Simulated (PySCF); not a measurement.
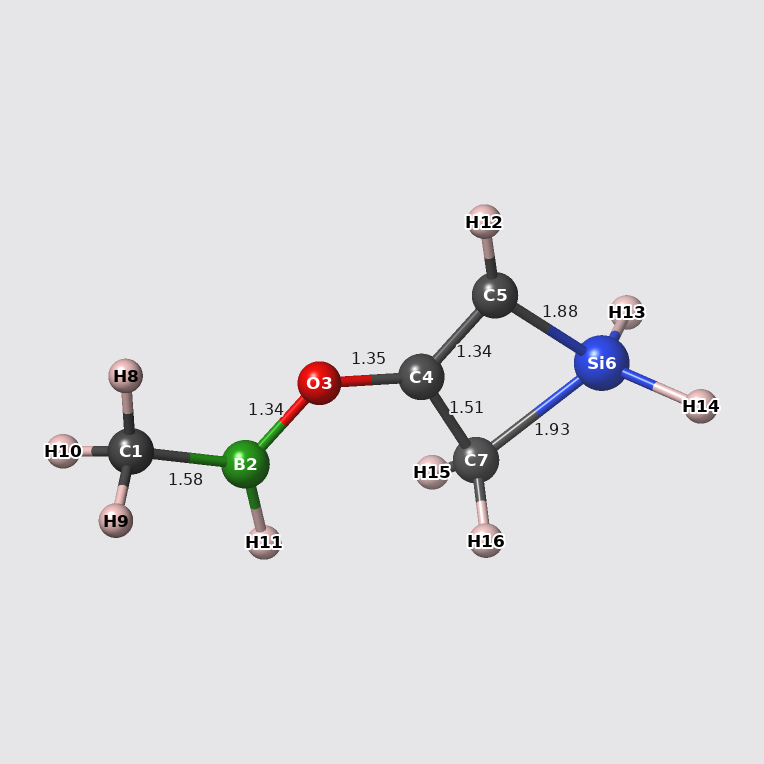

The numbers beside the sticks are distances in Å. Sticks don't show bond order. Computed geometry: GFN2-xTB optimisation. No frequency run is at hand to confirm it as a minimum.

**Assign a bond order to each marked bond.**

C1–B2 single; B2–O3 single; O3–C4 single; C4–C5 double; C4–C7 single; C5–Si6 single; Si6–C7 single.

**Write the SMILES.**

CBOC1=C[SiH2]C1

Timing: the TDDFT B3LYP/def2-SVPD run behind this (16 atoms in its input) took 68 s of wall time on one thread of AMD EPYC, with a peak memory of 0.83 GiB. The host was shared with other jobs.
